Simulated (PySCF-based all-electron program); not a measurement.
```xyz
8
charge 0, multiplicity 1
Rh    0.0000    0.0000    0.0000
Cl    0.0000    0.0000    2.3000
C     1.6100    0.0000   -0.0562
N    -0.1465    0.0000   -2.0949
O     2.7750    0.0000   -0.0562
H     0.7703    0.0000   -2.5420
H    -0.6449   -0.8190   -2.4431
H    -0.6449    0.8190   -2.4431
```

Geometry: a fixed input geometry, not necessarily a minimum.

What structure does this define?

Formula CH₃ClNORh. Coordination: 1 Rh T-shaped; 1 C linear; 1 N tetrahedral.

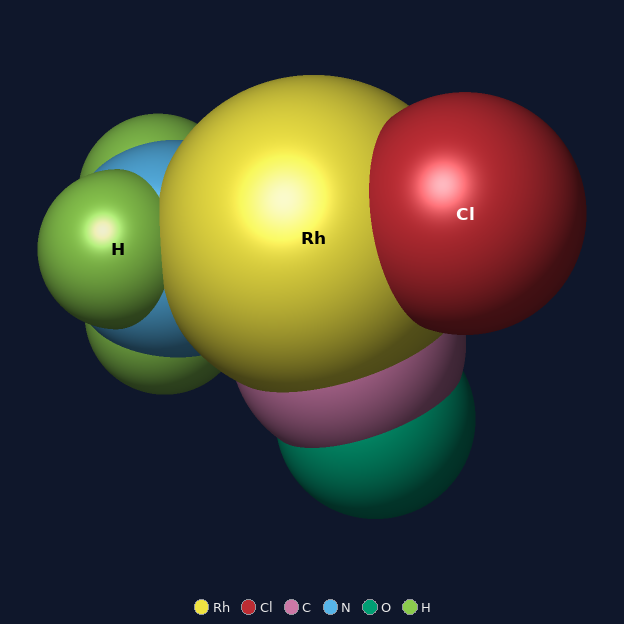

(Drawn from a calculation with PySCF-based all-electron program.)
